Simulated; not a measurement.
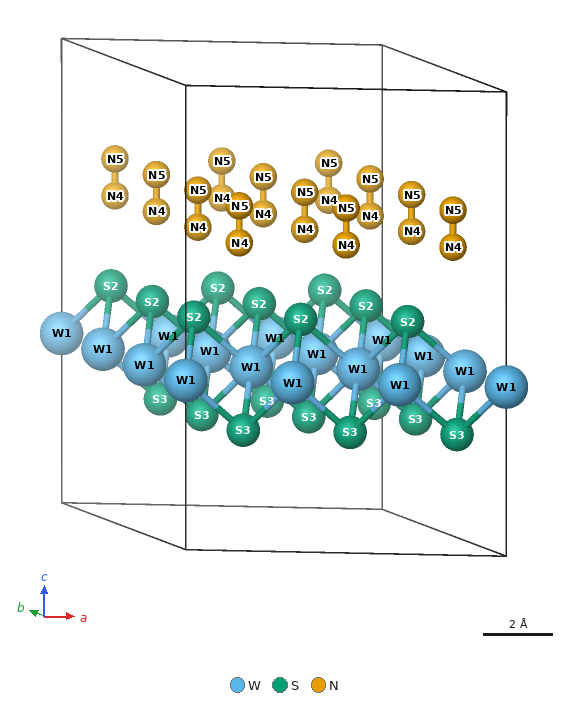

Figure 1. The input geometry of run 1 (ball-and-stick view of the 3 × 3 repeat of the cell, with the vacuum cut short, seen slightly off an axis; atoms are numbered from 1 in the order of the input). An atom can appear more than once, as a periodic image. Near neighbours in the periodic cell (some may lie outside the picture): W has 6 S at 2.43 Å; S has 3 W at 2.43 Å; N has 1 N at 1.10 Å.

# Mending a geometry relaxation on WS2N2

System: WS2N2 (slab, 5 atoms in the cell).
Method of run 1: DFT, PBE, dispersion d3bj, plane waves, PAW, PAW set soft_1.

The input holds or restrains some coordinates. Forces given for the steps count only the free coordinates. Text and figures count atoms from 1; the logs count them from 0 in places.

### Input, run 1
```yaml
crystal:
  lattice:
    - [3.1686761272, 0.0, 0.0]
    - [-1.5843380636, 2.7441540225, 0.0]
    - [0.0, 0.0, 19.785734023]
  atoms:
    - { symbol: W, position: [0.0, 0.0, 0.2826716969] }
    - { symbol: S, position: [0.3333333333, 0.6666666667, 0.3631775306] }
    - { symbol: S, position: [0.6666666667, 0.3333333333, 0.2021658633] }
    - { symbol: "N", position: [0.5, 1.0, 0.4915528538] }
    - { symbol: "N", position: [0.5, 1.0, 0.5471484662] }
basis:
  ecutwfc: 420
kpoints:
  mp_grid: { grid: [9, 9, 1] }
hamiltonian:
  xc: pbe
  pseudopotentials: { kind: paw, paw: { folder: soft_1 } }
  dispersion: d3bj
scf:
  occupations: { method: gaussian, width: 0.1 }
  mixing: { algorithm: broyden, beta: 1.5, ndim: 1, preconditioner: none }
  max_iter: 80
output:
  forces: true
  eigenvalues: true
relax:
  adjacent_minimum: "off"
  f_tol: 0.025
  max_steps: 16
  constraints: [{ sites: [0, 1, 2] }, { sites: [3, 4], fix: xy }]
efield:
  axis: 3
  dipole_correction: true
  ramp_width: 0.04
```

Command:
```bash
dft run input.yaml --threads 1 --pin off --max-ram 3072MiB --backend cpu --events-out ev --progress --plain --runs-dir out
```

Hardware: 1 thread of AMD EPYC (Zen 3), 32 GiB of memory available, shared host.

### Output (run 1)
```
Error: invalid value for `scf.mixing.beta`: must be finite and in (0, 1]; got 1.5
```

What should be changed in this input?

This input holds a deliberate fault: mixing far too strong (`scf.mixing`). Undamped mixing lets the charge slosh. The program refused the input: “invalid value for `scf.mixing.beta`: must be finite and in (0, 1]; got 1.5”

A run of the same system that converges differs from this input as follows (lines with − go, lines with + come):
```diff
-  mixing: { algorithm: broyden, beta: 1.5, ndim: 1, preconditioner: none }
-  max_iter: 80
```

### Output, shortened to warnings, some set-up lines, iterations and results (run 2)
```
Basis set: ecut = 420 eV, 3379 PW (Γ), exchange–correlation on 48×48×270 points (8 copies of the dense FFT grid, shifted against one another)
Symmetry: 2 space group operations
k-points: 25 of 81 (time reversal used)
[...]
SCF iter   1: F=—  HF=-12961.648452 eV  |F-HF|=—  |Δ(HF+E_count)|=         —  Δρ=5.43e-2  dr2=3.47e0  ethr=3.10e-3  p=-0.000 e·Å  D=-2.10e-7 V/Å  ΔV_dip=0.00 eV  …
SCF iter   2: F=—  HF=-12961.068324 eV  |F-HF|=—  |Δ(HF+E_count)|=   5.80e-1  Δρ=3.06e-2  dr2=1.66e0  ethr=3.10e-3  p=0.031 e·Å  D=3.26e-2 V/Å  ΔV_dip=-0.64 eV  …
SCF iter   3: F=—  HF=-12960.442800 eV  |F-HF|=—  |Δ(HF+E_count)|=   6.26e-1  Δρ=4.61e-3  dr2=4.84e-2  ethr=3.10e-3  p=-0.003 e·Å  D=-3.61e-3 V/Å  ΔV_dip=0.07 eV  …
SCF iter   4: F=—  HF=-12960.454608 eV  |F-HF|=—  |Δ(HF+E_count)|=   1.18e-2  Δρ=7.70e-3  dr2=1.52e-1  ethr=1.34e-4  p=0.026 e·Å  D=2.74e-2 V/Å  ΔV_dip=-0.54 eV  …
SCF iter   5: F=—  HF=-12960.429410 eV  |F-HF|=—  |Δ(HF+E_count)|=   2.52e-2  Δρ=3.53e-4  dr2=1.69e-4  ethr=1.34e-4  p=0.007 e·Å  D=7.21e-3 V/Å  ΔV_dip=-0.14 eV  …
[... 56 lines ...]
SCF iter   5: F=—  HF=-12960.637325 eV  |F-HF|=—  |Δ(HF+E_count)|=   4.10e-5  Δρ=2.96e-5  dr2=4.54e-7  ethr=4.34e-8  p=0.003 e·Å  D=3.00e-3 V/Å  ΔV_dip=-0.06 eV  …
SCF iter   6: F=-12960.637325 eV  HF=-12960.637325 eV  |F-HF|=1.37e-9  |Δ(HF+E_count)|=   5.20e-8  Δρ=5.66e-6  dr2=1.89e-8  ethr=2.78e-10  p=0.003 e·Å  D=3.06e-3 V/Å  …
SCF iter   7: F=-12960.637325 eV  HF=-12960.637325 eV  |F-HF|=3.47e-10  |Δ(HF+E_count)|=   4.08e-9  Δρ=1.25e-6  dr2=1.23e-9  ethr=5.24e-11  p=0.003 e·Å  D=3.06e-3 V/Å  …
SCF 8 converged in 7 iterations: F = -12960.637325 eV  dr2 = 1.23e-9
relax step   8: F+E_penalty+E_count = -12960.63732495 eV  Δ(F+E_penalty+E_count) = -1.461e-4 eV  max|allowed force component| = 9.100e-4 eV/Å  Δτ_max = 0.0326 Å  (7 SCF …
SCF converged after 7 iterations
Free energy (F): -12960.637325 eV
Harris-Foulkes:  -12960.637325 eV  (|F-HF|=3.47e-10)
Internal energy: -12960.634800 eV  (E = F + TS)
E sigma→0 (E₀):  -12960.636063 eV
Entropy (-TS):   -0.002525 eV (-0.505 meV/atom)
Fermi energy:    1.539891 eV
Dipole field:    D = 0.003066 V/Å  (p = 0.002915 e·Å, saw-weighted, corrected)
Work function:   Φ+ = 4.8911 eV   Φ− = 4.9517 eV
Levels:          The Fermi level and band energies are counted from a zero that moves with the ramp; work functions are not
--- Per-component energies (eV) ---
  E_band       = -545.134928
  E_kinetic    = 880.272698
  E_local      = -15435.110544  (includes V_loc(G=0)·N_el)
  E_nonlocal   = 118.556319
  E_hartree    = 7326.727817
  E_xc         = -559.032231
  E_vxc        = -539.914041  (∫ρ·V_xc dr)
  E_paw        = -10051.087920  (= ΣΔE_a)
  E_vpaw       = -222.427524  (= ΣTr[D̂ρ^β])
  E_aug_tail   = 0.001756  (compensation charges beyond the density's cutoff)
  E_efield     = 0.000004  (sawtooth field / dipole correction)
  E_vefield    = 0.030655  (∫n·V_field dr)
  E_ewald      = 4760.153802
  E_disp       = -1.116502  (pairwise vdW)
  E_smearing   = -0.002525  (= −TS)
  E_closure    = 0.000000  (closes the sum)
  Σ components = -12960.637325   (vs F -12960.637325, Δ=0.00e0)
--- Forces (eV/Å), atoms counted from 1 ---
  atom   1  W      0.00000000    -0.00360948     0.01698821
  atom   2  S      0.00000000    -0.01703238    -0.01630045
  atom   3  S      0.00000000    -0.00006190    -0.00216964
  atom   4  N      0.00000000     0.02917822     0.00051062
  atom   5  N      0.00000000    -0.00847448     0.00091000
  max |Σ_I F_I| component: 6.13e-5 eV/Å
--- Relaxed structure (8 steps of the walk, 8 accepted, 0 SCFs on fresh bases) ---
  F+E_penalty+E_count = -12960.63732495 eV   max|allowed force component| = 9.100e-4 eV/Å
  atoms:
    - { symbol: W, position: [0.0, 0.0, 0.2826716969] }
    - { symbol: S, position: [0.33333333334999987, 0.6666666666999999, 0.36317753059999996] }
    - { symbol: S, position: [0.6666666666499999, 0.3333333332999999, 0.20216586329999997] }
    - { symbol: N, position: [0.49999999999999994, 0.9999999999999999, 0.5354763655075707] }
    - { symbol: N, position: [0.49999999999999994, 0.9999999999999999, 0.5911386734976336] }
```

### The two runs side by side

| quantity | run 1 | run 2 |
| --- | --- | --- |
| outcome | refused | converged |
| free energy per atom (eV) | – | −2592.1275 |
| gap on the mesh (eV) | – | 0.00 |
| work function (eV) | – | 4.89 |
| largest force (eV/Å) | – | 0.029 |
| SCF iterations | – | 50 |
| irreducible k-points | – | 25 |

Notes on run 2: Spin–orbit coupling is left out, which matters for W.
